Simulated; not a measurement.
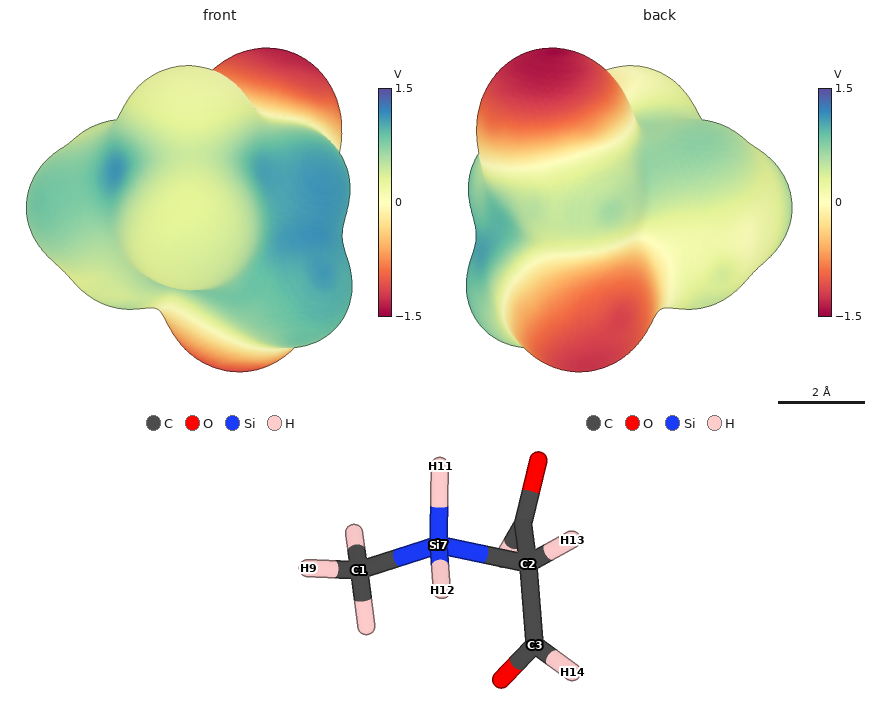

Figure. C4H8O2Si. The electrostatic potential painted on the density surface at 0.001 e/bohr³, seen from the front and from behind; red is negative and blue positive. The bare structure is drawn below in the same view.

Geometry: r2SCAN-D4/def2-SVP.

Computed with isolated molecule in a Gaussian basis; Kohn-Sham density functional theory, functional PBE0.

```yaml
atoms:
  - { symbol: C, position_ang: [-0.8252, 1.1369, -0.2766] }
  - { symbol: C, position_ang: [1.0716, -1.3149, -0.1304] }
  - { symbol: C, position_ang: [0.6197, -1.6485, 1.2573] }
  - { symbol: C, position_ang: [0.1975, -1.9114, -1.2082] }
  - { symbol: O, position_ang: [-0.5459, -1.6877, 1.5870] }
  - { symbol: O, position_ang: [0.5651, -2.1020, -2.3415] }
  - { symbol: Si, position_ang: [0.9670, 0.6112, -0.3082] }
  - { symbol: H, position_ang: [-1.3321, 0.7002, 0.5987] }
  - { symbol: H, position_ang: [-0.9132, 2.2334, -0.2224] }
  - { symbol: H, position_ang: [-1.3531, 0.7981, -1.1821] }
  - { symbol: H, position_ang: [1.6555, 0.9509, -1.5858] }
  - { symbol: H, position_ang: [1.7338, 1.1828, 0.8402] }
  - { symbol: H, position_ang: [2.1320, -1.5621, -0.3144] }
  - { symbol: H, position_ang: [1.4404, -1.8458, 1.9979] }
  - { symbol: H, position_ang: [-0.8411, -2.1564, -0.8638] }
```

Q: Describe the electrostatic potential map.

A: The most negative region (about −1.4 V) lies over O6, the most positive (about +1.1 V) over the C, H and Si atoms. O6 is a likely acceptor of a hydrogen bond.

Q: How polar is the molecule by this calculation?

A: Its dipole moment is 2.52 D.

Time and hardware: the run behind this (15 atoms in its input) took 22 s on 2 threads of AMD EPYC (Zen 3). Command: `dft run input.yaml --threads 2 --pin off --max-ram 5220MiB --events-out events.jsonl --progress --plain --runs-dir runs`. The host was shared, and the program was a development build.
